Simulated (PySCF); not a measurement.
**B2F2H3N: core binding energies at several levels of theory**

How much do the core binding energies of B2F2H3N (`NBB(F)F`) depend on the level of theory, and what does each level cost?

Computed with PySCF 2.14.0, with density-fitted response routines of our own, on a single molecule in the gas phase. Atoms are numbered from 0 throughout.

## (1) Starting geometry

8 atoms, charge 0, multiplicity 1; geometry from: GFN2-xTB. The atoms were then displaced at random by about 0.01 Å, so the start is not that level's minimum.

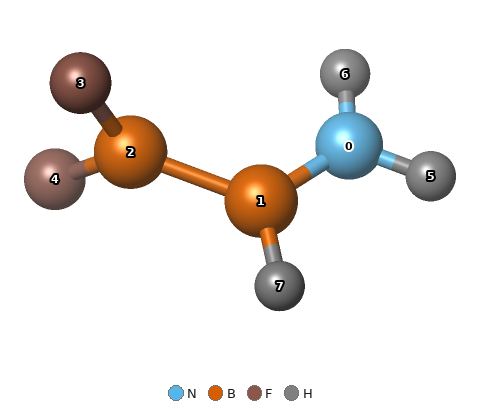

As it starts; nitrogen blue, boron orange, fluorine brown, hydrogen grey, atoms numbered; sticks join atoms by distance.

## (2) Relaxing the molecule at PBE0-D3(BJ)/def2-SVP

What the job is given:

```
{"job": {"xc": "PBE0", "basis": "def2-SVP", "d3": "d3bj", "grid": 1, "shake": 0.01, "kind": "geom"}, "charge": 0, "multiplicity": 1}
N     -1.308770    -0.187090     0.207130
B     -0.202830     0.426080    -0.319420
B      1.338820    -0.122600    -0.004630
F      2.147380     0.294690     1.014510
F      2.020560    -0.999860    -0.758310
H     -2.269160     0.166460     0.014670
H     -1.310680    -0.965940     0.812010
H     -0.360180     1.369120    -1.018430
```

The run is started by

```console
$ OMP_NUM_THREADS=1 python probes_run.py task.json out
```

One launch serves the whole session: the jobs run in the order shown.

Output:

```text
step   0  E = -305.53489317  max force = 0.052890
step   1  E = -305.53872944  max force = 0.014372
step   2  E = -305.53979279  max force = 0.006834
step   3  E = -305.54026155  max force = 0.002798
step   4  E = -305.54033334  max force = 0.001113
step   5  E = -305.54034315  max force = 0.000607
step   6  E = -305.54034582  max force = 0.000564
step   7  E = -305.54034723  max force = 0.000782
step   8  E = -305.54035258  max force = 0.000586
step   9  E = -305.54035572  max force = 0.000308
optimisation converged
```

It took 20 s on 1 thread of Arm Neoverse V1, shared host; peak memory 0.35 GiB.

Step by step:

```
step  energy from step 0 (eV)  largest force component (eV/Å)
   0                   0.0000                          2.7197
   1                  -0.1044                          0.7390
   2                  -0.1333                          0.3514
   3                  -0.1461                          0.1439
   4                  -0.1480                          0.0572
   5                  -0.1483                          0.0312
   6                  -0.1484                          0.0290
   7                  -0.1484                          0.0402
   8                  -0.1486                          0.0301
   9                  -0.1486                          0.0158
```

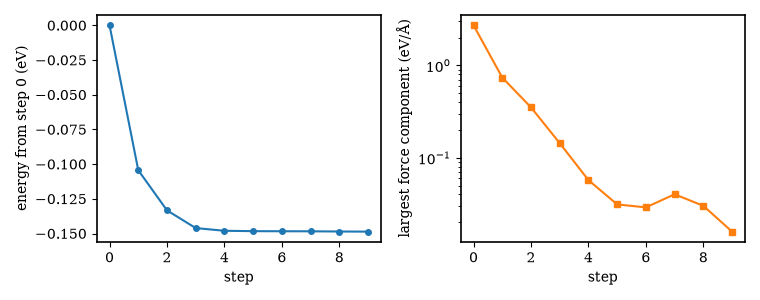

Energy and largest force along the relaxation.

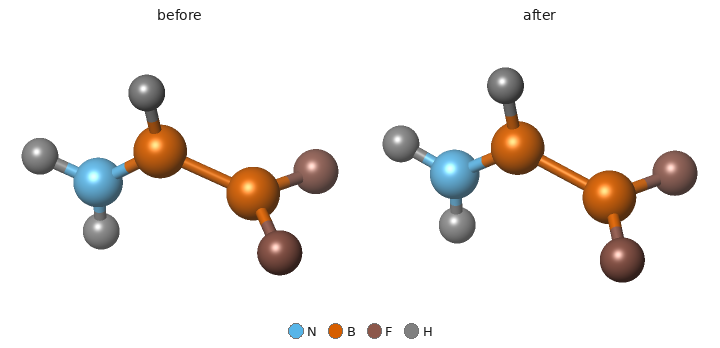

Before and after, at one scale.

Close pairs (by a distance rule), those that changed most:

```
 bond  before (Å)  after (Å)  change (Å)
B1–B2       1.666      1.708      +0.042
B2–F3       1.366      1.327      -0.039
B1–H7       1.184      1.214      +0.030
N0–H5       1.041      1.012      -0.029
N0–H6       0.986      1.012      +0.026
N0–B1       1.370      1.389      +0.019
B2–F4       1.343      1.326      -0.016
```

The end geometry stands in the next job.

```
                         at the end point                value
  point group (found at 0.08 Å tolerance)                   C1
rotational constants (GHz, main isotopes)  8.768, 3.046, 2.486
                        dipole moment (D)                 3.15
```

## (3) Core-electron binding energies: SCAN, X2C

What the job is given:

```
{"job": {"kind": "xps"}, "charge": 0, "multiplicity": 1}
N     -1.334864    -0.239472     0.109708
B     -0.187141     0.403308    -0.335723
B      1.392830    -0.054310     0.124294
F      1.985421     0.359834     1.237296
F      2.144489    -0.829000    -0.645957
H     -2.263008     0.036932    -0.185656
H     -1.339991    -1.024439     0.748368
H     -0.342073     1.329426    -1.105316
```

With the program's defaults for keys left out, this is: delta-SCF UKS SCAN, pcX-2 on the ionised atom, pcseg-1 elsewhere, spin-free X2C.

Output:

```text
ground state, core basis on atom 0 (N), 116 functions
  cycle   1  E = -306.10514858  |g| = 6.48e-01
  cycle   2  E = -305.98849145  |g| = 1.07e+00
  cycle   3  E = -306.17804297  |g| = 9.94e-02
  cycle   4  E = -306.18081785  |g| = 2.04e-02
  cycle   5  E = -306.18089687  |g| = 1.30e-02
  cycle   6  E = -306.18092779  |g| = 2.83e-03
  cycle   7  E = -306.18092864  |g| = 6.28e-04
  cycle   8  E = -306.18093014  |g| = 6.91e-05
  E(ground) = -306.17388300 Eh
hole in N 1s of atom 0
  cycle   1  E = -290.57238897  |g| = 1.86e+00
  cycle   2  E = -290.16588343  |g| = 1.93e+00
  cycle   3  E = -291.23561926  |g| = 3.13e-01
  cycle   4  E = -291.26086316  |g| = 1.01e-01
  cycle   5  E = -291.26301391  |g| = 5.41e-02
  cycle   6  E = -291.26395653  |g| = 7.68e-03
  cycle   7  E = -291.26397757  |g| = 4.55e-03
  cycle   8  E = -291.26398420  |g| = 2.12e-03
  cycle   9  E = -291.26398521  |g| = 4.52e-04
  E(ion) = -291.25608262 Eh   <S^2> = 0.7640   hole on atom = 1.000   binding energy = 405.934 eV
ground state, core basis on atom 1 (B), 116 functions
  cycle   1  E = -306.16198158  |g| = 4.75e-02
  cycle   2  E = -306.16195538  |g| = 2.26e-02
  cycle   3  E = -306.16201870  |g| = 1.76e-02
  cycle   4  E = -306.16208816  |g| = 5.57e-03
  cycle   5  E = -306.16209426  |g| = 3.85e-04
  E(ground) = -306.15799370 Eh
hole in B 1s of atom 1
  cycle   1  E = -298.56218080  |g| = 1.16e+00
  cycle   2  E = -297.71432153  |g| = 1.63e+00
  cycle   3  E = -298.79851938  |g| = 5.88e-01
  cycle   4  E = -298.93054869  |g| = 2.53e-01
  cycle   5  E = -298.95860377  |g| = 5.81e-02
  cycle   6  E = -298.95977017  |g| = 3.85e-02
  cycle   7  E = -298.96049894  |g| = 1.14e-02
  cycle   8  E = -298.96073537  |g| = 7.72e-03
  cycle   9  E = -298.96090429  |g| = 6.03e-03
  cycle  10  E = -298.96104485  |g| = 5.36e-03
  cycle  11  E = -298.96109461  |g| = 2.95e-03
  cycle  12  E = -298.96110976  |g| = 1.89e-03
  cycle  13  E = -298.96112286  |g| = 6.55e-04
  cycle  14  E = -298.96112356  |g| = 3.91e-04
  E(ion) = -298.95716677 Eh   <S^2> = 0.8613   hole on atom = 1.000   binding energy = 195.944 eV
ground state, core basis on atom 2 (B), 116 functions
  cycle   1  E = -306.16803106  |g| = 5.95e-02
  cycle   2  E = -306.16774239  |g| = 6.12e-02
  cycle   3  E = -306.16829940  |g| = 2.04e-02
  cycle   4  E = -306.16836055  |g| = 4.41e-03
  cycle   5  E = -306.16836445  |g| = 6.01e-04
  cycle   6  E = -306.16836471  |g| = 3.04e-04
  E(ground) = -306.16619379 Eh
hole in B 1s of atom 2
  cycle   1  E = -298.48204536  |g| = 1.16e+00
  cycle   2  E = -296.60313336  |g| = 1.88e+00
  cycle   3  E = -298.56660728  |g| = 7.42e-01
  cycle   4  E = -298.81651571  |g| = 2.49e-01
  cycle   5  E = -298.83966169  |g| = 1.40e-01
  cycle   6  E = -298.84859230  |g| = 4.12e-02
  cycle   7  E = -298.84922289  |g| = 1.58e-02
  cycle   8  E = -298.84929372  |g| = 9.45e-03
  cycle   9  E = -298.84932595  |g| = 4.15e-03
  cycle  10  E = -298.84933199  |g| = 1.64e-03
  cycle  11  E = -298.84933412  |g| = 4.28e-04
  E(ion) = -298.84956022 Eh   <S^2> = 0.7700   hole on atom = 1.000   binding energy = 199.096 eV
ground state, core basis on atom 3 (F), 116 functions
  cycle   1  E = -306.21242165  |g| = 1.25e-01
  cycle   2  E = -306.21139169  |g| = 1.03e-01
  cycle   3  E = -306.21215564  |g| = 6.94e-02
  cycle   4  E = -306.21279984  |g| = 6.04e-03
  cycle   5  E = -306.21280566  |g| = 8.50e-04
  cycle   6  E = -306.21280540  |g| = 1.56e-04
  E(ground) = -306.21061786 Eh
hole in F 1s of atom 3
  cycle   1  E = -279.85226267  |g| = 2.58e+00
  cycle   2  E = -279.81056891  |g| = 2.12e+00
  cycle   3  E = -280.66720029  |g| = 4.45e-01
  cycle   4  E = -280.66011916  |g| = 4.55e-01
  cycle   5  E = -280.72850147  |g| = 3.95e-02
  cycle   6  E = -280.72905097  |g| = 1.74e-02
  cycle   7  E = -280.72921808  |g| = 3.94e-03
  cycle   8  E = -280.72921957  |g| = 3.27e-03
  cycle   9  E = -280.72922504  |g| = 5.49e-04
  cycle  10  E = -280.72922578  |g| = 1.24e-04
  E(ion) = -280.73450662 Eh   <S^2> = 0.7565   hole on atom = 1.000   binding energy = 693.240 eV
```

Wall time 14 s (1 thread of Arm Neoverse V1, shared host); peak memory 0.38 GiB.

The holes in one table. −ε is the ground-state orbital energy:

```
     hole  stands for                environment          ΔSCF (eV)  −ε (eV)   ⟨S²⟩
N1s on N0          N0  nitrogen bonded to B, 2 H             405.93    386.6  0.764
B1s on B1          B1    boron bonded to B, N, H  195.94 (doubtful)    179.9  0.861
B1s on B2          B2     boron bonded to B, 2 F             199.10    182.2  0.770
F1s on F3      F3, F4       fluorine bonded to B             693.24    666.9  0.757
```

Each hole run stands for the others of its class of like atoms.

Doubtful: the ion did not converge, its hole moved, or its ⟨S²⟩ is well above 0.75.

## (4) X-ray photoelectron lines: B3LYP, X2C

The job, as its differences from that of step 3:

```diff
@@ -1,2 +1,2 @@
-{"job": {"kind": "xps"}, "charge": 0, "multiplicity": 1}
+{"job": {"kind": "xps", "xc": "B3LYP"}, "charge": 0, "multiplicity": 1}
 N     -1.334864    -0.239472     0.109708
```

Level: delta-SCF UKS B3LYP, pcX-2 on the ionised atom, pcseg-1 elsewhere, spin-free X2C.

Output:

```text
ground state, core basis on atom 0 (N), 116 functions
  cycle   1  E = -306.21370618  |g| = 6.33e-01
  cycle   2  E = -306.13464818  |g| = 9.54e-01
  cycle   3  E = -306.28601031  |g| = 6.71e-02
  cycle   4  E = -306.28721510  |g| = 2.05e-02
  cycle   5  E = -306.28730704  |g| = 9.32e-03
  cycle   6  E = -306.28732254  |g| = 1.61e-03
  cycle   7  E = -306.28732092  |g| = 1.47e-04
  E(ground) = -306.28724402 Eh
hole in N 1s of atom 0
  cycle   1  E = -290.68843585  |g| = 1.87e+00
  cycle   2  E = -290.35880236  |g| = 1.90e+00
  cycle   3  E = -291.35271129  |g| = 2.50e-01
  cycle   4  E = -291.37126552  |g| = 4.05e-02
  cycle   5  E = -291.37160198  |g| = 2.53e-02
  cycle   6  E = -291.37180402  |g| = 3.38e-03
  cycle   7  E = -291.37181011  |g| = 1.39e-03
  cycle   8  E = -291.37181097  |g| = 9.38e-04
  cycle   9  E = -291.37181155  |g| = 2.97e-04
  E(ion) = -291.37175315 Eh   <S^2> = 0.7584   hole on atom = 1.000   binding energy = 405.871 eV
ground state, core basis on atom 1 (B), 116 functions
  cycle   1  E = -306.27155875  |g| = 3.34e-02
  cycle   2  E = -306.27153952  |g| = 1.64e-02
  cycle   3  E = -306.27155002  |g| = 1.52e-02
  cycle   4  E = -306.27160177  |g| = 1.91e-03
  cycle   5  E = -306.27160339  |g| = 1.15e-04
  E(ground) = -306.27155632 Eh
hole in B 1s of atom 1
  cycle   1  E = -298.65688365  |g| = 1.16e+00
  cycle   2  E = -298.06842373  |g| = 1.49e+00
  cycle   3  E = -298.91995027  |g| = 5.54e-01
  cycle   4  E = -299.04247671  |g| = 2.00e-01
  cycle   5  E = -299.05995344  |g| = 2.82e-02
  cycle   6  E = -299.06026003  |g| = 1.75e-02
  cycle   7  E = -299.06038666  |g| = 3.79e-03
  cycle   8  E = -299.06042719  |g| = 2.31e-03
  cycle   9  E = -299.06045763  |g| = 1.30e-03
  cycle  10  E = -299.06046200  |g| = 9.26e-04
  cycle  11  E = -299.06046259  |g| = 1.64e-04
  E(ion) = -299.06039189 Eh   <S^2> = 0.7771   hole on atom = 1.000   binding energy = 196.226 eV
ground state, core basis on atom 2 (B), 116 functions
  cycle   1  E = -306.27887798  |g| = 3.98e-02
  cycle   2  E = -306.27881763  |g| = 3.36e-02
  cycle   3  E = -306.27898348  |g| = 1.37e-02
  cycle   4  E = -306.27901257  |g| = 2.01e-03
  cycle   5  E = -306.27901274  |g| = 4.23e-04
  E(ground) = -306.27936121 Eh
hole in B 1s of atom 2
  cycle   1  E = -298.57793309  |g| = 1.16e+00
  cycle   2  E = -296.81443778  |g| = 1.81e+00
  cycle   3  E = -298.67497869  |g| = 7.43e-01
  cycle   4  E = -298.91693834  |g| = 2.38e-01
  cycle   5  E = -298.94191925  |g| = 1.17e-01
  cycle   6  E = -298.94798141  |g| = 4.13e-02
  cycle   7  E = -298.94858190  |g| = 1.12e-02
  cycle   8  E = -298.94863301  |g| = 3.94e-03
  cycle   9  E = -298.94863992  |g| = 1.26e-03
  cycle  10  E = -298.94864090  |g| = 8.08e-04
  cycle  11  E = -298.94864100  |g| = 1.55e-04
  E(ion) = -298.94894935 Eh   <S^2> = 0.7590   hole on atom = 1.000   binding energy = 199.471 eV
ground state, core basis on atom 3 (F), 116 functions
  cycle   1  E = -306.32685102  |g| = 8.51e-02
  cycle   2  E = -306.32658383  |g| = 5.68e-02
  cycle   3  E = -306.32679761  |g| = 4.13e-02
  cycle   4  E = -306.32703835  |g| = 2.42e-03
  cycle   5  E = -306.32703887  |g| = 5.62e-04
  cycle   6  E = -306.32703936  |g| = 1.06e-04
  E(ground) = -306.32695980 Eh
hole in F 1s of atom 3
  cycle   1  E = -279.97672167  |g| = 2.60e+00
  cycle   2  E = -280.03711729  |g| = 2.07e+00
  cycle   3  E = -280.82962206  |g| = 3.38e-01
  cycle   4  E = -280.83018157  |g| = 3.09e-01
  cycle   5  E = -280.86101527  |g| = 1.89e-02
  cycle   6  E = -280.86114923  |g| = 6.42e-03
  cycle   7  E = -280.86117437  |g| = 9.26e-04
  cycle   8  E = -280.86117475  |g| = 7.33e-04
  cycle   9  E = -280.86117534  |g| = 2.15e-04
  E(ion) = -280.86119898 Eh   <S^2> = 0.7544   hole on atom = 1.000   binding energy = 692.959 eV
```

Wall time 15 s (1 thread of Arm Neoverse V1, shared host); peak memory 0.43 GiB.

Binding energies by hole, beside the orbital energy of the ground state; the difference holds orbital relaxation and, for a density functional, its self-interaction error:

```
     hole  stands for                environment  ΔSCF (eV)  −ε (eV)   ⟨S²⟩
N1s on N0          N0  nitrogen bonded to B, 2 H     405.87    390.3  0.758
B1s on B1          B1    boron bonded to B, N, H     196.23    183.5  0.777
B1s on B2          B2     boron bonded to B, 2 F     199.47    185.9  0.759
F1s on F3      F3, F4       fluorine bonded to B     692.96    672.3  0.754
```

Each hole run stands for the others of its class of like atoms.

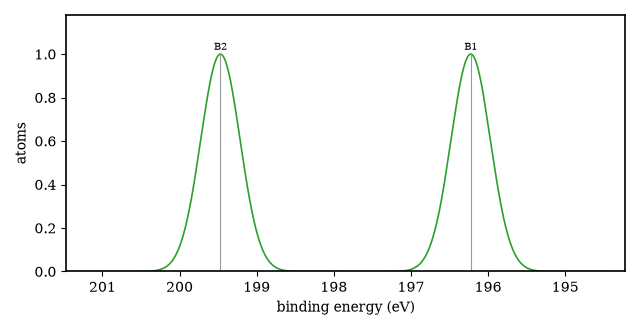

The B1s photoelectron lines, weighted by the number of atoms. Lines are broadened to a width of 0.60 eV (Gaussian).

## (5) Core-electron binding energies: PBE0, X2C

The job, as its differences from that of step 4:

```diff
@@ -1,2 +1,2 @@
-{"job": {"kind": "xps", "xc": "B3LYP"}, "charge": 0, "multiplicity": 1}
+{"job": {"kind": "xps", "xc": "PBE0"}, "charge": 0, "multiplicity": 1}
 N     -1.334864    -0.239472     0.109708
```

Method: delta-SCF UKS PBE0, pcX-2 on the ionised atom, pcseg-1 elsewhere, spin-free X2C.

Output:

```text
ground state, core basis on atom 0 (N), 116 functions
  cycle   1  E = -305.88344148  |g| = 5.76e-01
  cycle   2  E = -305.84038655  |g| = 7.94e-01
  cycle   3  E = -305.94433311  |g| = 5.61e-02
  cycle   4  E = -305.94511767  |g| = 1.75e-02
  cycle   5  E = -305.94519278  |g| = 6.57e-03
  cycle   6  E = -305.94519993  |g| = 1.53e-03
  cycle   7  E = -305.94519971  |g| = 1.25e-04
  E(ground) = -305.94505190 Eh
hole in N 1s of atom 0
  cycle   1  E = -290.36234791  |g| = 1.86e+00
  cycle   2  E = -290.14825910  |g| = 1.78e+00
  cycle   3  E = -291.03057756  |g| = 2.33e-01
  cycle   4  E = -291.04713539  |g| = 3.26e-02
  cycle   5  E = -291.04738392  |g| = 1.94e-02
  cycle   6  E = -291.04750421  |g| = 3.31e-03
  cycle   7  E = -291.04751109  |g| = 1.27e-03
  cycle   8  E = -291.04751186  |g| = 8.49e-04
  cycle   9  E = -291.04751216  |g| = 3.08e-04
  E(ion) = -291.04736235 Eh   <S^2> = 0.7603   hole on atom = 1.000   binding energy = 405.387 eV
ground state, core basis on atom 1 (B), 116 functions
  cycle   1  E = -305.92900690  |g| = 4.72e-02
  cycle   2  E = -305.92894294  |g| = 2.43e-02
  cycle   3  E = -305.92897893  |g| = 2.08e-02
  cycle   4  E = -305.92907434  |g| = 1.01e-03
  cycle   5  E = -305.92907523  |g| = 6.60e-05
  E(ground) = -305.92894193 Eh
hole in B 1s of atom 1
  cycle   1  E = -298.33936194  |g| = 1.17e+00
  cycle   2  E = -297.89343654  |g| = 1.37e+00
  cycle   3  E = -298.61716775  |g| = 5.22e-01
  cycle   4  E = -298.72840256  |g| = 1.73e-01
  cycle   5  E = -298.74154468  |g| = 2.38e-02
  cycle   6  E = -298.74184783  |g| = 1.46e-02
  cycle   7  E = -298.74197523  |g| = 5.10e-03
  cycle   8  E = -298.74207156  |g| = 3.44e-03
  cycle   9  E = -298.74215650  |g| = 1.60e-03
  cycle  10  E = -298.74216255  |g| = 9.92e-04
  cycle  11  E = -298.74216273  |g| = 2.17e-04
  E(ion) = -298.74199047 Eh   <S^2> = 0.8021   hole on atom = 1.000   binding energy = 195.567 eV
ground state, core basis on atom 2 (B), 116 functions
  cycle   1  E = -305.93705688  |g| = 4.96e-02
  cycle   2  E = -305.93703855  |g| = 2.74e-02
  cycle   3  E = -305.93710828  |g| = 1.90e-02
  cycle   4  E = -305.93716585  |g| = 1.61e-03
  cycle   5  E = -305.93716533  |g| = 3.42e-04
  E(ground) = -305.93740792 Eh
hole in B 1s of atom 2
  cycle   1  E = -298.26135033  |g| = 1.16e+00
  cycle   2  E = -296.60666252  |g| = 1.72e+00
  cycle   3  E = -298.35959434  |g| = 7.38e-01
  cycle   4  E = -298.59949688  |g| = 2.32e-01
  cycle   5  E = -298.62457414  |g| = 1.13e-01
  cycle   6  E = -298.63045501  |g| = 3.87e-02
  cycle   7  E = -298.63096431  |g| = 1.09e-02
  cycle   8  E = -298.63101359  |g| = 3.65e-03
  cycle   9  E = -298.63102076  |g| = 1.26e-03
  cycle  10  E = -298.63102122  |g| = 9.61e-04
  cycle  11  E = -298.63102237  |g| = 2.29e-04
  E(ion) = -298.63123165 Eh   <S^2> = 0.7641   hole on atom = 1.000   binding energy = 198.811 eV
ground state, core basis on atom 3 (F), 116 functions
  cycle   1  E = -305.98529522  |g| = 1.11e-01
  cycle   2  E = -305.98511361  |g| = 4.96e-02
  cycle   3  E = -305.98511003  |g| = 5.00e-02
  cycle   4  E = -305.98546484  |g| = 1.76e-03
  cycle   5  E = -305.98546547  |g| = 4.59e-04
  E(ground) = -305.98535189 Eh
hole in F 1s of atom 3
  cycle   1  E = -279.65408586  |g| = 2.59e+00
  cycle   2  E = -279.80704438  |g| = 1.96e+00
  cycle   3  E = -280.51729094  |g| = 3.01e-01
  cycle   4  E = -280.52083244  |g| = 2.55e-01
  cycle   5  E = -280.54190822  |g| = 1.60e-02
  cycle   6  E = -280.54200255  |g| = 4.98e-03
  cycle   7  E = -280.54201828  |g| = 8.45e-04
  cycle   8  E = -280.54201790  |g| = 6.67e-04
  cycle   9  E = -280.54201776  |g| = 2.02e-04
  E(ion) = -280.54196973 Eh   <S^2> = 0.7550   hole on atom = 1.000   binding energy = 692.350 eV
```

Run time: 14 s. Hardware: 1 thread of Arm Neoverse V1, shared host; peak memory 0.43 GiB.

Binding energies by hole, beside the orbital energy of the ground state; the difference holds orbital relaxation and, for a density functional, its self-interaction error:

```
     hole  stands for                environment  ΔSCF (eV)  −ε (eV)   ⟨S²⟩
N1s on N0          N0  nitrogen bonded to B, 2 H     405.39    392.1  0.760
B1s on B1          B1    boron bonded to B, N, H     195.57    184.4  0.802
B1s on B2          B2     boron bonded to B, 2 F     198.81    186.8  0.764
F1s on F3      F3, F4       fluorine bonded to B     692.35    674.7  0.755
```

Each hole run stands for the others of its class of like atoms.

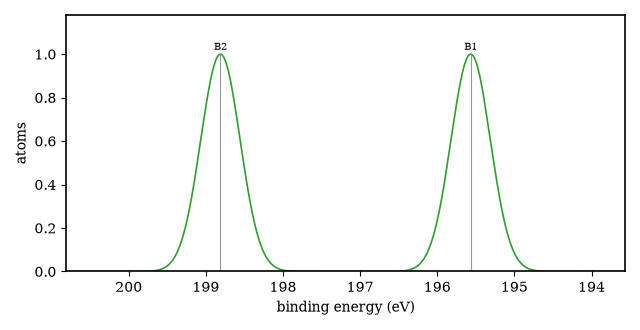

The B1s photoelectron lines, weighted by the number of atoms. Lines are broadened to a width of 0.60 eV (Gaussian).

[end of part 1 of 3]
